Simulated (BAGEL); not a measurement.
**HF/3-21G (density fitting with cc-pvqz-jkfit) run of C2H5BClF (SMILES BC(F)CCl)**

Aim: the energy change on altering one bond length of C2H5BClF at HF/3-21G (density fitting with cc-pvqz-jkfit), from 2 runs. 

The calculation is run with BAGEL 1.2.2.

5 further runs of the same task are left out: 3 that didn't finish, 2 set aside as unsound or not needed.

## (1) Starting point

The species is C2H5BClF (10 atoms), meant as a singlet with charge 0. SMILES: `BC(F)CCl`. Geometry: relaxed at PBE0-D4/def2-TZVP. This is one conformer, not always the lowest.

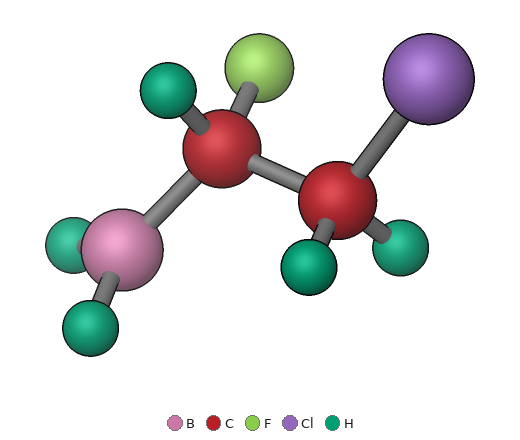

Viewed from a chosen angle; boron pink, carbon red, fluorine green, chlorine purple, hydrogen teal.

## (2) A single-point energy at HF/3-21G (density fitting with cc-pvqz-jkfit)

input.json reads:

```json
{ "bagel": [

{
  "title": "molecule",
  "basis": "3-21g",
  "df_basis": "cc-pvqz-jkfit",
  "angstrom": true,
  "geometry": [
    { "atom": "B", "xyz": [   -1.309200,   -0.711700,   -0.281200 ] },
    { "atom": "C", "xyz": [    0.178900,   -0.496800,    0.126500 ] },
    { "atom": "F", "xyz": [    0.520300,   -1.080300,    1.336000 ] },
    { "atom": "C", "xyz": [    0.655300,    0.934900,    0.100000 ] },
    { "atom": "Cl", "xyz": [    2.428700,    1.067800,    0.206300 ] },
    { "atom": "H", "xyz": [   -2.010300,   -1.450800,    0.336900 ] },
    { "atom": "H", "xyz": [   -1.707400,   -0.172300,   -1.270600 ] },
    { "atom": "H", "xyz": [    0.728500,   -1.046200,   -0.665100 ] },
    { "atom": "H", "xyz": [    0.248500,    1.491800,    0.943700 ] },
    { "atom": "H", "xyz": [    0.349800,    1.412800,   -0.829700 ] }
  ]
},
{ "title": "hf" },
{ "title": "print", "file": "orbitals.molden", "orbitals": true }

]}
```

On the command line:

```
$ BAGEL_NUM_THREADS=1 BAGEL input.json > input.out
```

Output:

```text
* using 1 threads per process

  ===============================================================
  ===============================================================

  *** Geometry ***

  { "atom" : "B", "xyz" : [     -2.474029,     -1.344918,     -0.531391 ] },
  { "atom" : "C", "xyz" : [      0.338072,     -0.938816,      0.239050 ] },
  { "atom" : "F", "xyz" : [      0.983225,     -2.041471,      2.524674 ] },
  { "atom" : "C", "xyz" : [      1.238338,      1.766705,      0.188973 ] },
  { "atom" : "Cl", "xyz" : [      4.589578,      2.017850,      0.389850 ] },
  { "atom" : "H", "xyz" : [     -3.798916,     -2.741615,      0.636649 ] },
  { "atom" : "H", "xyz" : [     -3.226518,     -0.325600,     -2.401086 ] },
  { "atom" : "H", "xyz" : [      1.376665,     -1.977031,     -1.256857 ] },
  { "atom" : "H", "xyz" : [      0.469597,      2.819093,      1.783335 ] },
  { "atom" : "H", "xyz" : [      0.661026,      2.669805,     -1.567906 ] },

  Number of auxiliary basis functions:      827

  Since a DF basis is specified, we compute 2- and 3-index integrals:
    o Being stored without compression. Storage requirement is 0.023 GB

  Number of basis functions:       59
  Number of electrons      :       48

    * METHOD: MOLECULE                             0.47

  *** RHF ***

  === Nuclear Repulsion ===
   208.8146849902

      * DIIS with orbital gradients will be used.

  === RHF iteration (3-21g) ===
      0       -658.81021149          0.01734914           0.07
      1       -658.89648220          0.00910687           0.06
      2       -658.91696535          0.00170029           0.06
      3       -658.91821241          0.00024971           0.06
      4       -658.91825201          0.00008271           0.07
      5       -658.91825709          0.00002212           0.06
      6       -658.91825748          0.00000691           0.06
      7       -658.91825752          0.00000293           0.06
      8       -658.91825752          0.00000105           0.07
      9       -658.91825752          0.00000030           0.06
     10       -658.91825752          0.00000012           0.06
     11       -658.91825752          0.00000004           0.06
     12       -658.91825752          0.00000001           0.06
     13       -658.91825752          0.00000001           0.06
    * SCF iteration converged.

    * Permanent dipole moment:
           (    1.097348,    -0.228144,     0.755644) a.u.

    * METHOD: HF                                   1.06

    * METHOD: PRINT                                0.00

  ===============================================================
```

Run time: 1.8 s. Hardware: 1 thread of Intel Xeon 6975P-C (Granite Rapids), shared host; peak memory 0.13 GiB.

## (3) The distorted shape at the same level

input.json reads:

```json
{ "bagel" : [

{
  "title" : "molecule",
  "basis" : "3-21g",
  "df_basis" : "cc-pvqz-jkfit",
  "angstrom" : true,
  "geometry" : [
    { "atom" : "B", "xyz" : [   -1.391646,   -0.629284,   -0.162451 ] },
    { "atom" : "C", "xyz" : [    0.096454,   -0.414384,    0.245249 ] },
    { "atom" : "F", "xyz" : [    0.437854,   -0.997884,    1.454749 ] },
    { "atom" : "C", "xyz" : [    0.572854,    1.017316,    0.218749 ] },
    { "atom" : "Cl", "xyz" : [    2.346254,    1.150216,    0.325049 ] },
    { "atom" : "H", "xyz" : [   -2.092746,   -1.368384,    0.455649 ] },
    { "atom" : "H", "xyz" : [   -1.789846,   -0.089884,   -1.151851 ] },
    { "atom" : "H", "xyz" : [    0.728500,   -1.046200,   -0.665100 ] },
    { "atom" : "H", "xyz" : [    0.166054,    1.574216,    1.062449 ] },
    { "atom" : "H", "xyz" : [    0.267354,    1.495216,   -0.710951 ] }
  ]
},
{
  "title" : "hf"
},
{
  "title" : "print",
  "file" : "orbitals.molden",
  "orbitals" : true
}

]}
```

On the command line:

```
$ BAGEL_NUM_THREADS=1 BAGEL input.json > input.out
```

Output:

```text
* using 1 threads per process

  ===============================================================
  ===============================================================

  *** Geometry ***

  { "atom" : "B", "xyz" : [     -2.629830,     -1.189174,     -0.306988 ] },
  { "atom" : "C", "xyz" : [      0.182272,     -0.783072,      0.463453 ] },
  { "atom" : "F", "xyz" : [      0.827424,     -1.885727,      2.749077 ] },
  { "atom" : "C", "xyz" : [      1.082537,      1.922449,      0.413376 ] },
  { "atom" : "Cl", "xyz" : [      4.433777,      2.173593,      0.614254 ] },
  { "atom" : "H", "xyz" : [     -3.954717,     -2.585871,      0.861052 ] },
  { "atom" : "H", "xyz" : [     -3.382319,     -0.169856,     -2.176683 ] },
  { "atom" : "H", "xyz" : [      1.376665,     -1.977031,     -1.256857 ] },
  { "atom" : "H", "xyz" : [      0.313797,      2.974837,      2.007738 ] },
  { "atom" : "H", "xyz" : [      0.505226,      2.825549,     -1.343503 ] },

  Number of auxiliary basis functions:      827

  Since a DF basis is specified, we compute 2- and 3-index integrals:
    o Being stored without compression. Storage requirement is 0.023 GB

  Number of basis functions:       59
  Number of electrons      :       48

    * METHOD: MOLECULE                             0.48

  *** RHF ***

  === Nuclear Repulsion ===
   208.0647321879

      * DIIS with orbital gradients will be used.

  === RHF iteration (3-21g) ===
      0       -658.79398595          0.01747724           0.07
      1       -658.88117191          0.00943950           0.07
      2       -658.90308495          0.00171531           0.06
      3       -658.90442869          0.00026561           0.06
      4       -658.90447418          0.00008739           0.07
      5       -658.90448008          0.00002401           0.06
      6       -658.90448055          0.00000748           0.06
      7       -658.90448059          0.00000301           0.06
      8       -658.90448059          0.00000105           0.06
      9       -658.90448059          0.00000030           0.06
     10       -658.90448059          0.00000012           0.07
     11       -658.90448059          0.00000004           0.06
     12       -658.90448059          0.00000001           0.06
     13       -658.90448059          0.00000001           0.06
    * SCF iteration converged.

    * Permanent dipole moment:
           (    1.090047,    -0.260698,     0.719168) a.u.

    * METHOD: HF                                   1.05

    * METHOD: PRINT                                0.00

  ===============================================================
```

Run time: 1.8 s. Hardware: 1 thread of Intel Xeon 6975P-C (Granite Rapids), shared host; peak memory 0.13 GiB.

## (4) Results

Level: HF/3-21G (density fitting with cc-pvqz-jkfit).

| quantity | value |
| --- | --- |
| first shape: total energy | -658.91826 Eh |
| first shape: dipole moment | 3.44 D |
| first shape: HOMO energy | -11.93 eV |
| first shape: LUMO energy | 1.72 eV |
| first shape: HOMO–LUMO gap | 13.65 eV |
| distorted shape: total energy | -658.90448 Eh |
| distorted shape: dipole moment | 3.38 D |
| distorted shape: HOMO energy | -11.94 eV |
| distorted shape: LUMO energy | 1.69 eV |
| distorted shape: HOMO–LUMO gap | 13.63 eV |
| energy change with the C2–H8 bond stretched from 1.109 to 1.276 Å | 0.375 eV |

In words: With the C2–H8 bond stretched from 1.109 to 1.276 Å the energy rises by 0.37 eV (36.2 kJ/mol). The first shape isn't relaxed at this level, so the change isn't measured from a minimum.
